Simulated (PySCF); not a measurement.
**CH9BOSi2: core binding energies at several levels of theory**

Aim: compute the core binding energies of CH9BOSi2 (`BCO[SiH2][SiH3]`) at several levels, and see how far they spread and what each costs.

The runs use PySCF 2.14.0, with density-fitted response routines of our own; the level of theory stands in each step. All values are computed, except where a source is named. Atoms are numbered from 0 throughout.

## Step 1: The starting structure

14 atoms, charge 0, multiplicity 1; geometry from: PBE0-D3(BJ)/def2-SVP.

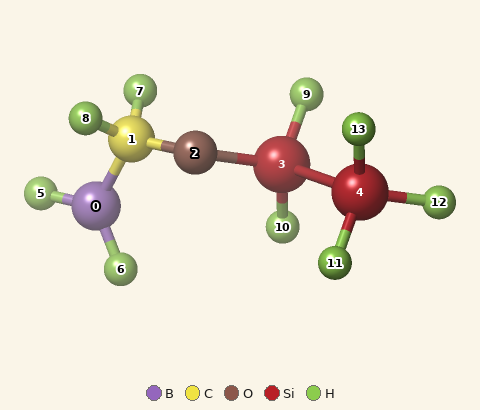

As it starts; boron purple, carbon yellow, oxygen brown, silicon red, hydrogen green, atoms numbered.

## Step 2: X-ray photoelectron lines: SCAN, X2C

The job: settings as JSON, then the geometry in Å.

```
{"job": {"kind": "xps"}, "charge": 0, "multiplicity": 1}
B     -2.661613     0.290106     0.173456
C     -1.570765     1.056859    -0.627128
O     -0.244567     1.031669    -0.151825
Si     0.764687    -0.286653    -0.325405
Si     2.754732     0.253405     0.777295
H     -3.797544     0.333954    -0.240836
H     -2.416836    -0.309592     1.193563
H     -1.632584     0.777338    -1.702937
H     -1.916715     2.114152    -0.629549
H      1.001316    -0.570307    -1.780900
H      0.137875    -1.520004     0.257052
H      2.492686     0.499326     2.228021
H      3.721260    -0.881893     0.647665
H      3.365974     1.477417     0.175418
```

Level: delta-SCF UKS SCAN, pcX-2 on the ionised atom, pcseg-1 elsewhere, spin-free X2C.

On the command line:

```console
> OMP_NUM_THREADS=1 python probes_run.py task.json out
```

This one command runs all jobs of the session in turn.

Output:

```text
ground state, core basis on atom 0 (B), 154 functions
  cycle   1  E = -723.53893319  |g| = 6.16e-01
  cycle   2  E = -723.26795543  |g| = 1.30e+00
  cycle   3  E = -723.61598125  |g| = 9.63e-02
  cycle   4  E = -723.61795537  |g| = 3.89e-02
  cycle   5  E = -723.61836681  |g| = 1.10e-02
  cycle   6  E = -723.61839826  |g| = 2.62e-03
  cycle   7  E = -723.61840090  |g| = 6.12e-04
  cycle   8  E = -723.61839727  |g| = 8.76e-05
  E(ground) = -723.68960328 Eh
hole in B 1s of atom 0
  cycle   1  E = -715.99768059  |g| = 1.15e+00
  cycle   2  E = -714.13640980  |g| = 1.90e+00
  cycle   3  E = -716.24271210  |g| = 4.60e-01
  cycle   4  E = -716.23667764  |g| = 4.65e-01
  cycle   5  E = -716.38365802  |g| = 1.65e-01
  cycle   6  E = -716.32062097  |g| = 2.86e-01
  cycle   7  E = -716.40990808  |g| = 1.00e-01
  cycle   8  E = -716.34285523  |g| = 2.39e-01
  cycle   9  E = -716.36826665  |g| = 1.97e-01
  cycle  10  E = -716.38123370  |g| = 1.70e-01
  cycle  11  E = -716.39459617  |g| = 1.34e-01
  cycle  12  E = -716.41095124  |g| = 6.50e-02
  cycle  13  E = -716.41468951  |g| = 1.34e-02
  cycle  14  E = -716.41401079  |g| = 2.92e-02
  cycle  15  E = -716.41486527  |g| = 3.55e-03
  cycle  16  E = -716.41486102  |g| = 3.78e-03
  cycle  17  E = -716.41487970  |g| = 7.60e-04
  cycle  18  E = -716.41487897  |g| = 3.48e-04
  E(ion) = -716.48576470 Eh   <S^2> = 1.2215   hole on atom = 1.000   binding energy = 196.026 eV
ground state, core basis on atom 1 (C), 154 functions
  cycle   1  E = -723.62822952  |g| = 5.62e-02
  cycle   2  E = -723.62824055  |g| = 8.49e-03
  cycle   3  E = -723.62824184  |g| = 8.30e-03
  cycle   4  E = -723.62826205  |g| = 1.36e-03
  cycle   5  E = -723.62825998  |g| = 2.38e-04
  E(ground) = -723.69770646 Eh
hole in C 1s of atom 1
  cycle   1  E = -712.33790726  |g| = 1.50e+00
  cycle   2  E = -710.31965232  |g| = 2.38e+00
  cycle   3  E = -712.69983982  |g| = 6.53e-01
  cycle   4  E = -712.82338669  |g| = 4.53e-01
  cycle   5  E = -712.89481771  |g| = 1.13e-01
  cycle   6  E = -712.89972283  |g| = 2.41e-02
  cycle   7  E = -712.90012071  |g| = 6.55e-03
  cycle   8  E = -712.90015936  |g| = 2.32e-03
  cycle   9  E = -712.90016345  |g| = 1.29e-03
  cycle  10  E = -712.90016650  |g| = 4.45e-04
  E(ion) = -712.96777477 Eh   <S^2> = 0.7715   hole on atom = 1.000   binding energy = 291.976 eV
ground state, core basis on atom 2 (O), 154 functions
  cycle   1  E = -723.66027594  |g| = 9.98e-02
  cycle   2  E = -723.65930234  |g| = 8.48e-02
  cycle   3  E = -723.65997183  |g| = 6.14e-02
  cycle   4  E = -723.66063571  |g| = 4.93e-03
  cycle   5  E = -723.66064110  |g| = 9.58e-04
  cycle   6  E = -723.66064065  |g| = 1.63e-04
  E(ground) = -723.72734798 Eh
hole in O 1s of atom 2
  cycle   1  E = -703.05887661  |g| = 2.23e+00
  cycle   2  E = -702.31629845  |g| = 2.34e+00
  cycle   3  E = -703.80964996  |g| = 4.68e-01
  cycle   4  E = -703.88025667  |g| = 1.60e-01
  cycle   5  E = -703.89471491  |g| = 5.11e-02
  cycle   6  E = -703.89588598  |g| = 9.41e-03
  cycle   7  E = -703.89593078  |g| = 2.94e-03
  cycle   8  E = -703.89593674  |g| = 7.73e-04
  cycle   9  E = -703.89593695  |g| = 2.82e-04
  E(ion) = -703.96252271 Eh   <S^2> = 0.7627   hole on atom = 1.000   binding energy = 537.828 eV
ground state, core basis on atom 3 (Si), 165 functions
  cycle   1  E = -723.72516842  |g| = 2.97e-01
  cycle   2  E = -723.72270408  |g| = 1.44e-01
  cycle   3  E = -723.72046348  |g| = 1.76e-01
  cycle   4  E = -723.72627010  |g| = 1.46e-02
  cycle   5  E = -723.72630326  |g| = 1.91e-03
  cycle   6  E = -723.72630521  |g| = 2.80e-04
  E(ground) = -723.75418674 Eh
hole in Si 1s of atom 3
  cycle   1  E = -654.78375534  |g| = 4.35e+00
  cycle   2  E = -654.50972598  |g| = 2.30e+00
  cycle   3  E = -655.29038207  |g| = 9.11e-01
  cycle   4  E = -655.79000252  |g| = 3.61e-01
  cycle   5  E = -655.82421826  |g| = 2.45e-01
  cycle   6  E = -655.84974078  |g| = 3.79e-02
  cycle   7  E = -655.85023384  |g| = 1.48e-02
  cycle   8  E = -655.85033810  |g| = 4.37e-03
  cycle   9  E = -655.85034953  |g| = 8.57e-04
  cycle  10  E = -655.85035067  |g| = 1.88e-04
  E(ion) = -655.88554394 Eh   <S^2> = 0.7522   hole on atom = 1.000   binding energy = 1846.800 eV
hole in Si 2p of atom 3
  cycle   1  E = -719.44478356  |g| = 1.24e+00
  cycle   2  E = -719.13930610  |g| = 1.23e+00
  cycle   3  E = -719.71124354  |g| = 3.29e-01
  cycle   4  E = -719.76342962  |g| = 1.80e-01
  cycle   5  E = -719.77322234  |g| = 7.87e-02
  cycle   6  E = -719.77627891  |g| = 8.81e-03
  cycle   7  E = -719.77630431  |g| = 5.03e-03
  cycle   8  E = -719.77631889  |g| = 8.25e-04
  cycle   9  E = -719.77631940  |g| = 2.10e-04
  E(ion) = -719.81443900 Eh   <S^2> = 0.7516   hole on atom = 1.003   binding energy = 107.206 eV
  2p3/2 = 106.965 eV   2p1/2 = 107.589 eV
ground state, core basis on atom 4 (Si), 165 functions
  cycle   1  E = -723.71804438  |g| = 2.87e-01
  cycle   2  E = -723.71811788  |g| = 3.65e-02
  cycle   3  E = -723.71797487  |g| = 4.13e-02
  cycle   4  E = -723.71827209  |g| = 1.40e-02
  cycle   5  E = -723.71830722  |g| = 1.72e-03
  cycle   6  E = -723.71830878  |g| = 6.81e-05
  E(ground) = -723.74627643 Eh
hole in Si 1s of atom 4
  cycle   1  E = -654.79696512  |g| = 4.35e+00
  cycle   2  E = -653.36324783  |g| = 2.42e+00
  cycle   3  E = -646.79451594  |g| = 2.56e+00
  cycle   4  E = -655.78721873  |g| = 3.61e-01
  cycle   5  E = -655.83540037  |g| = 2.17e-01
  cycle   6  E = -655.86247243  |g| = 3.93e-02
  cycle   7  E = -655.86314472  |g| = 1.76e-02
  cycle   8  E = -655.86326128  |g| = 8.42e-03
  cycle   9  E = -655.86328702  |g| = 3.14e-03
  cycle  10  E = -655.86329176  |g| = 4.97e-04
  E(ion) = -655.89869127 Eh   <S^2> = 0.7525   hole on atom = 1.000   binding energy = 1846.227 eV
hole in Si 2p of atom 4
  cycle   1  E = -719.45472942  |g| = 1.23e+00
  cycle   2  E = -719.26705422  |g| = 1.10e+00
  cycle   3  E = -719.74128469  |g| = 2.57e-01
  cycle   4  E = -719.77553878  |g| = 1.50e-01
  cycle   5  E = -719.78249663  |g| = 7.06e-02
  cycle   6  E = -719.78480914  |g| = 1.20e-02
  cycle   7  E = -719.78486349  |g| = 5.14e-03
  cycle   8  E = -719.78487768  |g| = 1.03e-03
  cycle   9  E = -719.78487889  |g| = 3.10e-04
  E(ion) = -719.82399559 Eh   <S^2> = 0.7528   hole on atom = 1.002   binding energy = 106.731 eV
  2p3/2 = 106.528 eV   2p1/2 = 107.151 eV
```

It took 48 s on 1 thread of Arm Neoverse V1, shared host; peak memory 0.61 GiB.

The holes in one table. −ε is the ground-state orbital energy:

```
       hole  stands for                   environment  ΔSCF (eV; 2p as the shell's mean)  −ε (eV)   ⟨S²⟩
  B1s on B0          B0        boron bonded to C, 2 H                  196.03 (doubtful)    180.5  1.221
  C1s on C1          C1     sp3 CH2 bonded to B and O                             291.98    274.9  0.772
  O1s on O2          O2        oxygen bonded to C, Si                             537.83    516.6  0.763
Si1s on Si3         Si3  silicon bonded to O, Si, 2 H                            1846.80   1793.8  0.752
Si2p on Si3         Si3  silicon bonded to O, Si, 2 H                             107.17     96.6  0.752
Si1s on Si4         Si4     silicon bonded to Si, 3 H                            1846.23   1793.2  0.752
Si2p on Si4         Si4     silicon bonded to Si, 3 H                             106.74     96.1  0.753
```

Doubtful: the ion did not converge, its hole moved, or its ⟨S²⟩ is well above 0.75.

With the spin-orbit splitting: Si3 2p3/2 106.96, 2p1/2 107.59 eV; Si4 2p3/2 106.53, 2p1/2 107.15 eV. The table gives each 2p level as the mean over the whole 2p shell (two parts 2p3/2, one part 2p1/2), which differs a little from the single hole in the log.

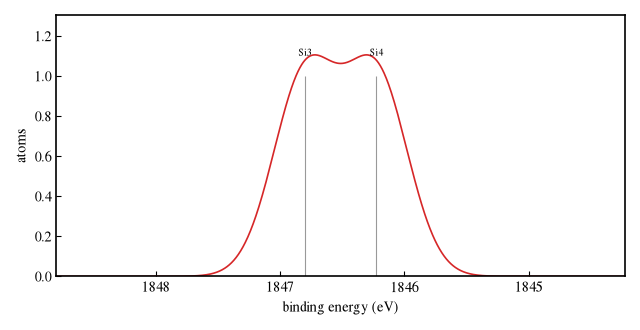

The Si1s photoelectron lines, weighted by the number of atoms. Lines are broadened to a width of 0.60 eV (Gaussian).

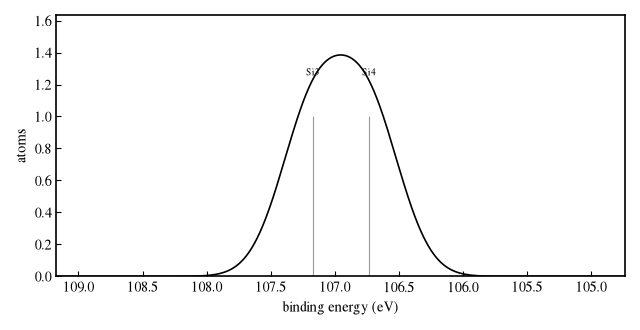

The Si2p photoelectron lines, weighted by the number of atoms. Lines are broadened to a width of 0.60 eV (Gaussian).

## Step 3: Core-electron binding energies: B3LYP, X2C

The job, as its differences from that of step 2:

```diff
@@ -1,2 +1,2 @@
-{"job": {"kind": "xps"}, "charge": 0, "multiplicity": 1}
+{"job": {"kind": "xps", "xc": "B3LYP"}, "charge": 0, "multiplicity": 1}
 B     -2.661613     0.290106     0.173456
```

With the program's defaults for keys left out, this is: delta-SCF UKS B3LYP, pcX-2 on the ionised atom, pcseg-1 elsewhere, spin-free X2C.

Output:

```text
ground state, core basis on atom 0 (B), 154 functions
  cycle   1  E = -723.67368110  |g| = 6.29e-01
  cycle   2  E = -723.48075948  |g| = 1.17e+00
  cycle   3  E = -723.75141988  |g| = 6.44e-02
  cycle   4  E = -723.75231835  |g| = 2.12e-02
  cycle   5  E = -723.75245232  |g| = 5.75e-03
  cycle   6  E = -723.75246070  |g| = 1.43e-03
  cycle   7  E = -723.75245962  |g| = 1.99e-04
  E(ground) = -723.75229682 Eh
hole in B 1s of atom 0
  cycle   1  E = -716.11776587  |g| = 1.15e+00
  cycle   2  E = -714.38309916  |g| = 1.83e+00
  cycle   3  E = -716.37158540  |g| = 4.53e-01
  cycle   4  E = -716.51391485  |g| = 1.50e-01
  cycle   5  E = -716.51053036  |g| = 1.65e-01
  cycle   6  E = -716.52773203  |g| = 2.52e-02
  cycle   7  E = -716.52793803  |g| = 2.78e-02
  cycle   8  E = -716.52857321  |g| = 1.25e-02
  cycle   9  E = -716.52876015  |g| = 2.71e-03
  cycle  10  E = -716.52877894  |g| = 2.16e-03
  cycle  11  E = -716.52878209  |g| = 1.60e-03
  cycle  12  E = -716.52878321  |g| = 3.53e-04
  E(ion) = -716.52861942 Eh   <S^2> = 1.0080   hole on atom = 1.000   binding energy = 196.566 eV
ground state, core basis on atom 1 (C), 154 functions
  cycle   1  E = -723.75986144  |g| = 4.32e-02
  cycle   2  E = -723.75983487  |g| = 2.08e-02
  cycle   3  E = -723.75987240  |g| = 1.62e-02
  cycle   4  E = -723.75992338  |g| = 3.07e-03
  cycle   5  E = -723.75992514  |g| = 2.95e-04
  E(ground) = -723.75971802 Eh
hole in C 1s of atom 1
  cycle   1  E = -712.47377060  |g| = 1.51e+00
  cycle   2  E = -711.05480235  |g| = 2.21e+00
  cycle   3  E = -712.93177697  |g| = 4.55e-01
  cycle   4  E = -712.99193040  |g| = 3.19e-01
  cycle   5  E = -713.02703518  |g| = 7.91e-02
  cycle   6  E = -713.02950490  |g| = 1.29e-02
  cycle   7  E = -713.02961932  |g| = 2.53e-03
  cycle   8  E = -713.02962550  |g| = 8.76e-04
  cycle   9  E = -713.02962756  |g| = 3.86e-04
  E(ion) = -713.02934039 Eh   <S^2> = 0.7608   hole on atom = 1.000   binding energy = 291.988 eV
ground state, core basis on atom 2 (O), 154 functions
  cycle   1  E = -723.79043337  |g| = 7.03e-02
  cycle   2  E = -723.79008407  |g| = 5.65e-02
  cycle   3  E = -723.79041560  |g| = 3.59e-02
  cycle   4  E = -723.79063095  |g| = 2.44e-03
  cycle   5  E = -723.79063227  |g| = 4.20e-04
  E(ground) = -723.79009107 Eh
hole in O 1s of atom 2
  cycle   1  E = -703.20509734  |g| = 2.24e+00
  cycle   2  E = -702.69381912  |g| = 2.26e+00
  cycle   3  E = -703.99407805  |g| = 3.48e-01
  cycle   4  E = -704.03176099  |g| = 8.54e-02
  cycle   5  E = -704.03530787  |g| = 2.52e-02
  cycle   6  E = -704.03561067  |g| = 4.26e-03
  cycle   7  E = -704.03561894  |g| = 1.05e-03
  cycle   8  E = -704.03561925  |g| = 2.77e-04
  E(ion) = -704.03491549 Eh   <S^2> = 0.7571   hole on atom = 1.000   binding energy = 537.566 eV
ground state, core basis on atom 3 (Si), 165 functions
  cycle   1  E = -723.82993076  |g| = 1.72e-01
  cycle   2  E = -723.82929153  |g| = 8.84e-02
  cycle   3  E = -723.82939645  |g| = 7.96e-02
  cycle   4  E = -723.83054298  |g| = 1.05e-02
  cycle   5  E = -723.83056250  |g| = 1.06e-03
  cycle   6  E = -723.83056170  |g| = 1.56e-04
  E(ground) = -723.83038701 Eh
hole in Si 1s of atom 3
  cycle   1  E = -654.92690726  |g| = 4.39e+00
  cycle   2  E = -655.12677897  |g| = 2.09e+00
  cycle   3  E = -655.73690882  |g| = 7.18e-01
  cycle   4  E = -655.95552234  |g| = 3.66e-01
  cycle   5  E = -656.00136140  |g| = 1.48e-01
  cycle   6  E = -656.01136377  |g| = 1.27e-02
  cycle   7  E = -656.01141414  |g| = 6.75e-03
  cycle   8  E = -656.01143803  |g| = 7.99e-04
  cycle   9  E = -656.01143758  |g| = 1.67e-04
  E(ion) = -656.01121972 Eh   <S^2> = 0.7518   hole on atom = 1.000   binding energy = 1845.454 eV
hole in Si 2p of atom 3
  cycle   1  E = -719.55745781  |g| = 1.23e+00
  cycle   2  E = -719.49438816  |g| = 1.06e+00
  cycle   3  E = -719.86149820  |g| = 2.46e-01
  cycle   4  E = -719.88480966  |g| = 1.37e-01
  cycle   5  E = -719.89124879  |g| = 3.99e-02
  cycle   6  E = -719.89207059  |g| = 4.95e-03
  cycle   7  E = -719.89208361  |g| = 1.18e-03
  cycle   8  E = -719.89208337  |g| = 3.17e-04
  E(ion) = -719.89186790 Eh   <S^2> = 0.7519   hole on atom = 1.002   binding energy = 107.173 eV
  2p3/2 = 106.938 eV   2p1/2 = 107.558 eV
ground state, core basis on atom 4 (Si), 165 functions
  cycle   1  E = -723.82252642  |g| = 1.63e-01
  cycle   2  E = -723.82261236  |g| = 3.31e-02
  cycle   3  E = -723.82261622  |g| = 2.59e-02
  cycle   4  E = -723.82271487  |g| = 1.02e-02
  cycle   5  E = -723.82273304  |g| = 7.58e-04
  cycle   6  E = -723.82273263  |g| = 4.15e-05
  E(ground) = -723.82253712 Eh
hole in Si 1s of atom 4
  cycle   1  E = -654.93986194  |g| = 4.39e+00
  cycle   2  E = -655.35745425  |g| = 1.96e+00
  cycle   3  E = -655.90306485  |g| = 4.83e-01
  cycle   4  E = -656.00940179  |g| = 1.63e-01
  cycle   5  E = -656.02393636  |g| = 5.88e-02
  cycle   6  E = -656.02525218  |g| = 1.22e-02
  cycle   7  E = -656.02530533  |g| = 4.23e-03
  cycle   8  E = -656.02531396  |g| = 5.23e-04
  cycle   9  E = -656.02531443  |g| = 1.68e-04
  E(ion) = -656.02518164 Eh   <S^2> = 0.7519   hole on atom = 1.000   binding energy = 1844.860 eV
hole in Si 2p of atom 4
  cycle   1  E = -719.56727679  |g| = 1.22e+00
  cycle   2  E = -719.62203131  |g| = 9.35e-01
  cycle   3  E = -719.89377433  |g| = 1.03e-01
  cycle   4  E = -719.89965858  |g| = 5.38e-02
  cycle   5  E = -719.90082248  |g| = 2.70e-02
  cycle   6  E = -719.90112737  |g| = 3.64e-03
  cycle   7  E = -719.90113353  |g| = 1.07e-03
  cycle   8  E = -719.90113361  |g| = 3.64e-04
  E(ion) = -719.90101722 Eh   <S^2> = 0.7526   hole on atom = 1.002   binding energy = 106.710 eV
  2p3/2 = 106.502 eV   2p1/2 = 107.120 eV
```

Wall time 59 s (1 thread of Arm Neoverse V1, shared host); peak memory 0.71 GiB.

Binding energies by hole, beside the orbital energy of the ground state; the difference holds orbital relaxation and, for a density functional, its self-interaction error:

```
       hole  stands for                   environment  ΔSCF (eV; 2p as the shell's mean)  −ε (eV)   ⟨S²⟩
  B1s on B0          B0        boron bonded to C, 2 H                  196.57 (doubtful)    184.0  1.008
  C1s on C1          C1     sp3 CH2 bonded to B and O                             291.99    278.2  0.761
  O1s on O2          O2        oxygen bonded to C, Si                             537.57    520.8  0.757
Si1s on Si3         Si3  silicon bonded to O, Si, 2 H                            1845.45   1803.3  0.752
Si2p on Si3         Si3  silicon bonded to O, Si, 2 H                             107.14     99.2  0.752
Si1s on Si4         Si4     silicon bonded to Si, 3 H                            1844.86   1802.8  0.752
Si2p on Si4         Si4     silicon bonded to Si, 3 H                             106.71     98.7  0.753
```

Doubtful: the ion did not converge, its hole moved, or its ⟨S²⟩ is well above 0.75.

With the spin-orbit splitting: Si3 2p3/2 106.94, 2p1/2 107.56 eV; Si4 2p3/2 106.50, 2p1/2 107.12 eV. The table gives each 2p level as the mean over the whole 2p shell (two parts 2p3/2, one part 2p1/2), which differs a little from the single hole in the log.

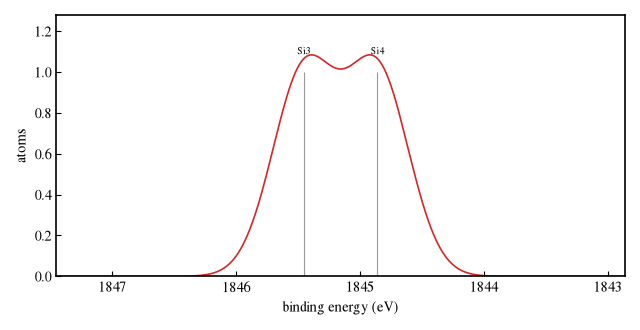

The Si1s photoelectron lines, weighted by the number of atoms. Lines are broadened to a width of 0.60 eV (Gaussian).

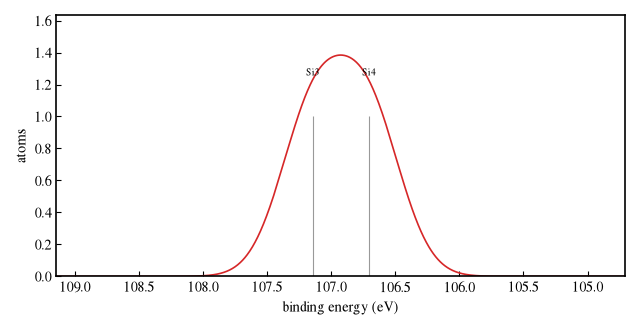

The Si2p photoelectron lines, weighted by the number of atoms. Lines are broadened to a width of 0.60 eV (Gaussian).

(Part 1 of 4 ends here.)
